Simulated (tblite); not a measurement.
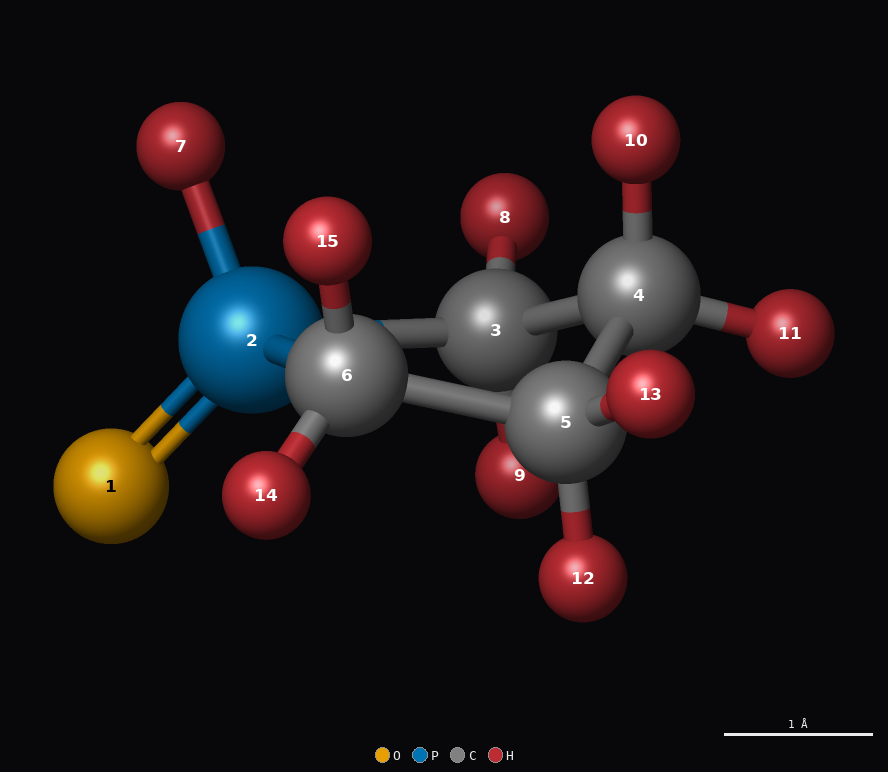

Numbered structure. Computed geometry: GFN2-xTB optimisation. A GFN2-xTB frequency run at this geometry shows a minimum.

List the bonds and their lengths.

| bond | length (Å) | order |
| --- | --- | --- |
| O1–P2 | 1.464 | double |
| P2–C3 | 1.837 | single |
| P2–C6 | 1.843 | single |
| P2–H7 | 1.396 | single |
| C3–C4 | 1.524 | single |
| C3–H8 | 1.090 | single |
| C3–H9 | 1.094 | single |
| C4–C5 | 1.529 | single |
| C4–H10 | 1.092 | single |
| C4–H11 | 1.091 | single |
| C5–C6 | 1.530 | single |
| C5–H12 | 1.092 | single |
| C5–H13 | 1.091 | single |
| C6–H14 | 1.090 | single |
| C6–H15 | 1.091 | single |
